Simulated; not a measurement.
# C2H3Te: rigid scan of one bond length in Python

How does the energy of C2H3Te change as one bond is stretched? A script is to give a rigid scan of one bond length; the system is C2H3Te. SMILES: C=C[Te].

Computed with the Python package of the program. Level of theory: Hartree-Fock/def2-SVP.

## Step 1: The system

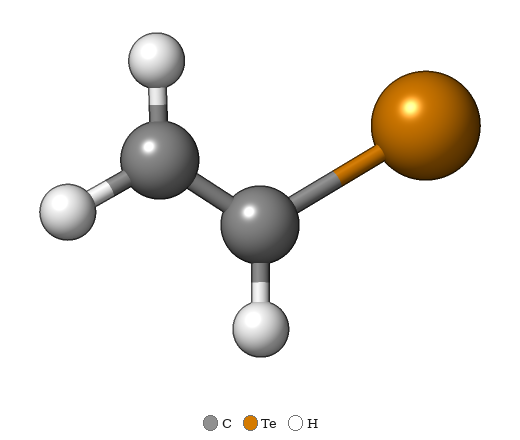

The starting structure, viewed from a chosen angle; carbon grey, tellurium orange, hydrogen white.

The script holds or builds the structure itself.

## Step 2: The code

run_scan.py reads:

```python
"""Stretching a bond of C2H3Te, the rest held rigid."""

import warnings

import dft as az
from ase import Atoms
import numpy as np


def main() -> None:
    warnings.simplefilter("ignore", az.DeckWarning)

    atoms = Atoms(["C", "C", "Te", "H", "H", "H"], positions=[
        (-0.3972, 0.1172, -0.5963),
        (0.2704, 0.112, 0.5039),
        (1.2033, -1.6763, 1.0781),
        (-0.4776, -0.7047, -1.2358),
        (-0.932, 1.0752, -0.9186),
        (0.3753, 1.0126, 1.1224),
    ])
    mol = az.Crystal.molecule_from_ase(atoms)

    symbols = [site.symbol for site in mol.cartesian_sites]
    start = np.array([site.position_ang for site in mol.cartesian_sites])
    axis = (start[5] - start[1]) / np.linalg.norm(start[5] - start[1])
    moving = [5]
    lengths, energies = [0.966, 1.01, 1.054, 1.098, 1.141, 1.185, 1.229, 1.295], []
    for length in lengths:
        xyz = start.copy()
        xyz[moving] += (length - np.linalg.norm(start[5] - start[1])) * axis
        point = az.Crystal.molecule()
        for symbol, xyz in zip(symbols, xyz):
            point = point.atom(symbol, xyz.tolist())
        calculation = (
            point.calculation()
            .basis(gaussian="def2-SVP")
            .functional("HF")
            .spin("collinear", total=1)
        )
        r = calculation.run(threads=1, backend="cpu").report
        energies.append(r["free_energy_ev"])
        print(f"r = {length:6.3f} A  E = {energies[-1]:.5f} eV  <S^2> = {abs(r['mean_field']['state']['spin_squared']):.3f}")

    # quartic fit about the minimum
    fit = np.polynomial.Polynomial.fit(lengths, np.array(energies) - min(energies), 4).convert()
    roots = [r.real for r in fit.deriv().roots() if abs(r.imag) < 1e-9 and fit.deriv(2)(r.real) > 0]
    r_e = min(roots, key=lambda r: abs(r - lengths[int(np.argmin(energies))]))
    print(f"minimum of the fit at {r_e:.4f} A, force constant {fit.deriv(2)(r_e):.2f} eV/A^2")


if __name__ == "__main__":
    main()
```

## Step 3: The calls as engine input

The package turns the script's settings into the engine's input (first run):

```yaml
crystal:
  periodic: [false, false, false]
  atoms:
    - { symbol: C, position_ang: [-0.3972, 0.1172, -0.5963] }
    - { symbol: C, position_ang: [0.2704, 0.112, 0.5039] }
    - { symbol: Te, position_ang: [1.2033, -1.6763, 1.0781] }
    - { symbol: H, position_ang: [-0.4776, -0.7047, -1.2358] }
    - { symbol: H, position_ang: [-0.932, 1.0752, -0.9186] }
    - { symbol: H, position_ang: [0.3627265030532059, 0.9046525133433482, 1.0482655113289594] }
basis:
  gaussian:
    orbitals: def2-SVP
hamiltonian:
  xc: hf
magnetization:
  spin_polarized: true
  initial_magnetization: 1.0
```

## Step 4: The run

Run with:

```sh
python run_scan.py
```

The program printed:

```text
r =  0.966 A  E = -9370.59800 eV  <S^2> = 0.844
r =  1.010 A  E = -9370.80868 eV  <S^2> = 0.844
r =  1.054 A  E = -9370.90771 eV  <S^2> = 0.844
r =  1.098 A  E = -9370.91911 eV  <S^2> = 0.844
r =  1.141 A  E = -9370.86404 eV  <S^2> = 0.844
r =  1.185 A  E = -9370.75506 eV  <S^2> = 0.844
r =  1.229 A  E = -9370.60512 eV  <S^2> = 0.844
r =  1.295 A  E = -9370.32449 eV  <S^2> = 0.845
minimum of the fit at 1.0821 A, force constant 38.76 eV/A^2
```

Wall time 27 s (1 thread of Arm Neoverse V2, shared host); peak memory 0.23 GiB.

## Step 5: What changed from run to run

The engine's inputs for some of the other runs:

Run 3, against run 1:

```diff
@@ -9 +9 @@
-    - { symbol: H, position_ang: [0.3627265030532059, 0.9046525133433482, 1.0482655113289594] }
+    - { symbol: H, position_ang: [0.37113719898351866, 0.9768610238756615, 1.0978557442450552] }
```

Run 4, against run 1:

```diff
@@ -9 +9 @@
-    - { symbol: H, position_ang: [0.3627265030532059, 0.9046525133433482, 1.0482655113289594] }
+    - { symbol: H, position_ang: [0.375342546948675, 1.0129652791418182, 1.1226508607031032] }
```

Run 5, against run 1:

```diff
@@ -9 +9 @@
-    - { symbol: H, position_ang: [0.3627265030532059, 0.9046525133433482, 1.0482655113289594] }
+    - { symbol: H, position_ang: [0.3794523188237142, 1.0482489831519257, 1.1468824517871044] }
```

Lines on the test bed's own set-up are left out of the output.

## Step 6: The engine's runs

One row for each of the 8 runs:

```csv
run,distance (Å),energy from run 4 (eV),<S²>,SCF cycles,CPU time (s)
1,0.97,0.3211,0.84,142,3.4
2,1.01,0.1104,0.84,147,3.4
3,1.05,0.0114,0.84,146,3.4
4,1.10,0.0000,0.84,147,3.4
5,1.14,0.0551,0.84,150,3.6
6,1.19,0.1640,0.84,151,3.4
7,1.23,0.3140,0.84,139,3
8,1.29,0.5946,0.85,144,3.1
```

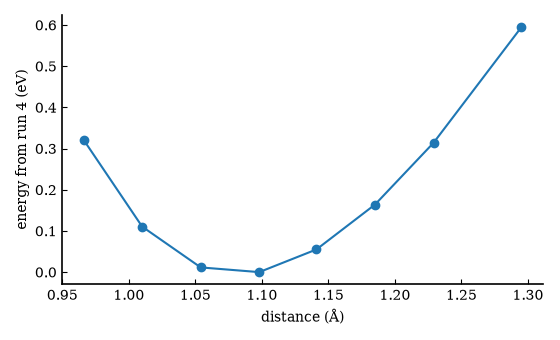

Energy against distance; lines join the points.

## Step 7: Outcome

| quantity | value |
| --- | --- |
| bond length at the fit's minimum | 1.0821 Å |
| runs compared | 8 |
| range of energy | 0.595 eV |
| lowest point, distance (Å) | 1.10 |

What this shows: The lowest point, at 1.10, lies inside the range. The ends stand 0.321 and 0.595 eV above it. The distance scanned is the script's pair 1, 5. Notes:
- The rest of the molecule is held rigid at a force-field or estimated start geometry, and the basis set is modest; single-reference methods fail as a bond breaks.
- def2 sets replace the cores of elements past krypton by effective core potentials.
- The species is open-shell (spin multiplicity 2).
